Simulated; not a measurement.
# Layer-resolved density of states of B/Pb(110)

The density of states of B/Pb(110), projected onto the atoms of each layer (PBE, 3 × 5 k-points in the plane). Symbols along the top name the layers, the dashed line is the Fermi level. The brightest or darkest 1 % of values share one colour.

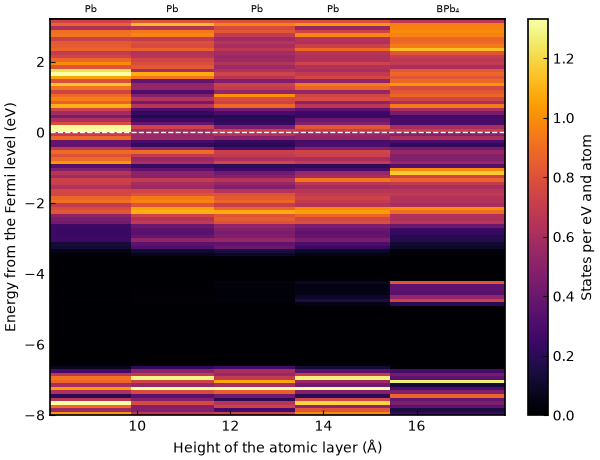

Within 1 eV of the Fermi level the Pb layer at 9.0 Å has the most states, 0.79 per eV and atom, and several layers, among them the Pb one at 10.8 Å, the fewest, 0.48. There is one B atom to 69.3 Å² of surface. B sits on the upper face alone, in hollows; whether it would rather sit elsewhere isn't told here. The lower face is bare. Only some of the empty bands were computed, so the map stops below the last of them and may lack states near its top. Spin–orbit coupling is left out.

Cost of the run (relaxation of atoms and DOS, PBE, BPb20, 21 atoms, k-mesh 3×5×1, cutoff 420 eV): 18 min of wall time on 4 threads of Arm Neoverse V1, shared host.
